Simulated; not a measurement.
## C2H6Zn: geometry relaxation

- system: C2H6Zn, SMILES [CH3][Zn][CH3]
- method: r2SCAN/def2-SVP, RKS

The geometry comes from this level: PBE0-D4/def2-TZVP. Figures and captions count atoms from 1; the log counts them from 0 in places.

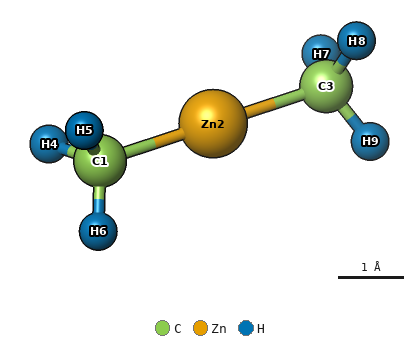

Fig. 1: The input geometry (ball-and-stick view, seen at a tilt; atoms are numbered from 1 in the order of the input). Sticks mark near contacts. Bond lengths as drawn: C–H 1.09 Å and C–Zn 1.94 Å.

## Input file
```yaml
crystal:
  periodic: [false, false, false]
  atoms:
    - symbol: C
      position_ang: [-0.934300, 1.300600, -1.087000]
    - symbol: Zn
      position_ang: [0.010100, -0.005000, -0.002000]
    - symbol: C
      position_ang: [0.954000, -1.310800, 1.083200]
    - symbol: H
      position_ang: [-1.806900, 0.853700, -1.571000]
    - symbol: H
      position_ang: [-0.287700, 1.703200, -1.871400]
    - symbol: H
      position_ang: [-1.283400, 2.139700, -0.479300]
    - symbol: H
      position_ang: [0.467300, -2.288700, 1.035600]
    - symbol: H
      position_ang: [1.985500, -1.434900, 0.742600]
    - symbol: H
      position_ang: [0.983900, -1.004000, 2.132200]
basis:
  gaussian:
    orbitals: def2-SVP
magnetization:
  spin_polarized: false
hamiltonian:
  xc: {name: r2SCAN}
relax: {}
```

Hardware: 1 thread of Arm Neoverse V2, 24 GiB of memory available, shared host.

Run as:
```bash
dft run molecule.yaml --threads 1 --pin off --max-ram 3480MiB --events-out events.jsonl --progress --plain --runs-dir runs
```

## Output
```
The last accepted step is kept in runs//last_step.txt (removed where the run ends without a failure and the disk answers)
Functional definition: r2SCAN
  name "r2SCAN"
  parameter k0 = 0.174
  parameter k1 = 0.065
  parameter a1 = 4.9479
  exchange = r2scan_x(k0 = k0, k1 = k1, a1 = a1)
  correlation = r2scan_c
1022 factors; their error is unknown
mean field evaluation 1: about -50566.7546 eV, gradient 8.1e1 eV
mean field evaluation 2: about -50552.9022 eV, gradient 1.1e2 eV
mean field evaluation 4: about -50581.1354 eV, gradient 6.5e0 eV
mean field evaluation 8: about -50581.1699 eV, gradient 2.7e-2 eV
mean field -50581.16985122 eV, -1858.8237068839 hartree, gradient 2.6e-5 eV, S^2 0.000000; 0 other end points of the search recorded, 0 dependent functions left out
the calculation of the forces begins
reference -50581.16986419 eV, -1858.8237073608 hartree; 24, 24 occupied and 65, 65 virtual orbitals, 1022 factors
relax step   1: F+E_penalty+E_count = -50581.16985122 eV  Δ(F+E_penalty+E_count) = +0.000e0 eV  max|allowed force component| = 3.573e-1 eV/Å  Δτ_max = 0.0000 Å  (24 SCF iters, accepted)
these checks for a lower state are left out or cut short: starts, cluster_reference, orbital_swaps, neighbouring_geometries, increment
1022 factors; their error is unknown
mean field evaluation 16: about -50581.2214 eV, gradient 1.1e-3 eV
mean field -50581.18010512 eV, -1858.8240837081 hartree, gradient 1.4e-5 eV, S^2 0.000000; 0 other end points of the search recorded, 0 dependent functions left out
the calculation of the forces begins
reference -50581.18011811 eV, -1858.8240841851 hartree; 24, 24 occupied and 65, 65 virtual orbitals, 1022 factors
relax step   2: F+E_penalty+E_count = -50581.18010512 eV  Δ(F+E_penalty+E_count) = -1.025e-2 eV  max|allowed force component| = 1.440e-1 eV/Å  Δτ_max = 0.0063 Å  (29 SCF iters, accepted)
these checks for a lower state are left out or cut short: starts, cluster_reference, orbital_swaps, neighbouring_geometries, increment
1022 factors; their error is unknown
mean field -50581.18160828 eV, -1858.8241389480 hartree, gradient 1.3e-5 eV, S^2 0.000000; 0 other end points of the search recorded, 0 dependent functions left out
the calculation of the forces begins
reference -50581.18162127 eV, -1858.8241394253 hartree; 24, 24 occupied and 65, 65 virtual orbitals, 1022 factors
relax step   3: F+E_penalty+E_count = -50581.18160828 eV  Δ(F+E_penalty+E_count) = -1.503e-3 eV  max|allowed force component| = 4.152e-3 eV/Å  Δτ_max = 0.0038 Å  (30 SCF iters, accepted)
1022 factors; their error is unknown
mean field evaluation 32: about -50553.2323 eV, gradient 1.1e2 eV
```

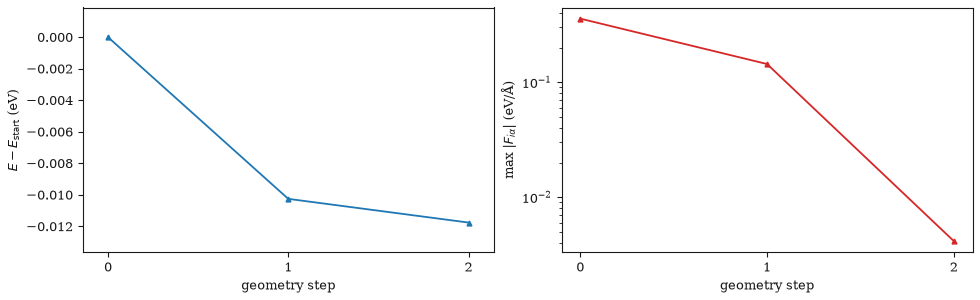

Fig. 2: Progress of the relaxation, step by step (the first geometry is step 0 here and step 1 in the log). The largest moves after the best rigid fit, 0.009 Å, are those of H4, H5, H6, H7, H8 and H9. Largest moves by element: H 0.009 Å, C 0.007 Å. Zn stays in place. Among the contacts that change: C1–H4 1.093 → 1.104 Å, C1–Zn2 1.943 → 1.936 Å. Over 2 geometry steps the energy falls by 0.012 eV. The largest force component goes from 0.36 to 0.0042 eV/Å. (Atoms are counted from 1 in the order of the input.)

```
mean field -50581.18160828 eV, -1858.8241389480 hartree, gradient 1.4e-5 eV, S^2 0.000000; 1 other end points of the search recorded, 0 dependent functions left out
the calculation of the forces begins
reference -50581.18162127 eV, -1858.8241394253 hartree; 24, 24 occupied and 65, 65 virtual orbitals, 1022 factors
Total energy: -50581.18162127 eV, -1858.8241394253 hartree
Atom 0 at    -0.930858     1.295791    -1.083038 Å, force     0.002979    -0.004141     0.003475 eV/Å
Atom 1 at     0.009898    -0.005087    -0.001899 Å, force    -0.000003     0.000003    -0.000003 eV/Å
Atom 2 at     0.950546    -1.306043     1.079237 Å, force    -0.003020     0.004152    -0.003437 eV/Å
Atom 3 at    -1.814135     0.855150    -1.576681 Å, force     0.002665    -0.000653     0.002101 eV/Å
Atom 4 at    -0.286901     1.708895    -1.878454 Å, force    -0.000090    -0.002226     0.002647 eV/Å
Atom 5 at    -1.287870     2.147851    -0.479250 Å, force     0.001707    -0.003021     0.000119 eV/Å
Atom 6 at     0.467513    -2.297528     1.038460 Å, force    -0.000172     0.003259    -0.001140 eV/Å
Atom 7 at     1.993521    -1.439118     0.743803 Å, force    -0.002945     0.001712    -0.000628 eV/Å
Atom 8 at     0.986785    -1.006111     2.140722 Å, force    -0.001120     0.000916    -0.003132 eV/Å
Dipole moment:     0.000008     0.000007     0.000001 e Å
```

## Trajectory as extended XYZ (Å, eV, eV/Å), 3 frames, from step=1 to step=3
```
9
Properties=species:S:1:pos:R:3:forces:R:3 step=1 energy=-50581.16985
C    -0.9343    1.3006   -1.0870    0.2587  -0.3573   0.2936
Zn    0.0101   -0.0050   -0.0020   -0.0004  -0.0002   0.0003
C     0.9540   -1.3108    1.0832   -0.2570   0.3554  -0.2956
H    -1.8069    0.8537   -1.5710   -0.2701  -0.1066  -0.1598
H    -0.2877    1.7032   -1.8714    0.1703   0.1399  -0.2461
H    -1.2834    2.1397   -0.4793   -0.1187   0.2686   0.1583
H     0.4673   -2.2887    1.0356   -0.1245  -0.3067   0.0054
H     1.9855   -1.4349    0.7426    0.3163  -0.0591  -0.0796
H     0.9839   -1.0040    2.1322    0.0254   0.0659   0.3235
9
Properties=species:S:1:pos:R:3:forces:R:3 step=2 energy=-50581.18010
C    -0.9327    1.2984   -1.0852    0.1041  -0.1440   0.1187
Zn    0.0100   -0.0050   -0.0019   -0.0001   0.0000   0.0001
C     0.9524   -1.3086    1.0814   -0.1037   0.1433  -0.1192
H    -1.8120    0.8530   -1.5745   -0.0789  -0.0188  -0.0504
H    -0.2856    1.7064   -1.8762    0.0386   0.0468  -0.0735
H    -1.2860    2.1451   -0.4776   -0.0385   0.0811   0.0343
H     0.4660   -2.2947    1.0365   -0.0263  -0.0912   0.0094
H     1.9914   -1.4368    0.7421    0.0911  -0.0252  -0.0134
H     0.9851   -1.0039    2.1383    0.0136   0.0081   0.0941
9
Properties=species:S:1:pos:R:3:forces:R:3 step=3 energy=-50581.18161
C    -0.9309    1.2958   -1.0830    0.0030  -0.0041   0.0035
Zn    0.0099   -0.0051   -0.0019    0.0000   0.0000   0.0000
C     0.9505   -1.3060    1.0792   -0.0030   0.0042  -0.0034
H    -1.8141    0.8551   -1.5767    0.0027  -0.0007   0.0021
H    -0.2869    1.7089   -1.8785   -0.0001  -0.0022   0.0026
H    -1.2879    2.1479   -0.4793    0.0017  -0.0030   0.0001
H     0.4675   -2.2975    1.0385   -0.0002   0.0033  -0.0011
H     1.9935   -1.4391    0.7438   -0.0029   0.0017  -0.0006
H     0.9868   -1.0061    2.1407   -0.0011   0.0009  -0.0031
```

## Summary

| quantity | value |
| --- | --- |
| outcome | converged |
| total energy | −1858.824139 hartree |
| basis functions | 89 |
| largest force | 0.006 eV/Å |
| SCF solution under orbital rotations | stable |
| dipole moment | 0.00 D |
| wall time | 17 s |
| peak memory | 0.14 GiB |
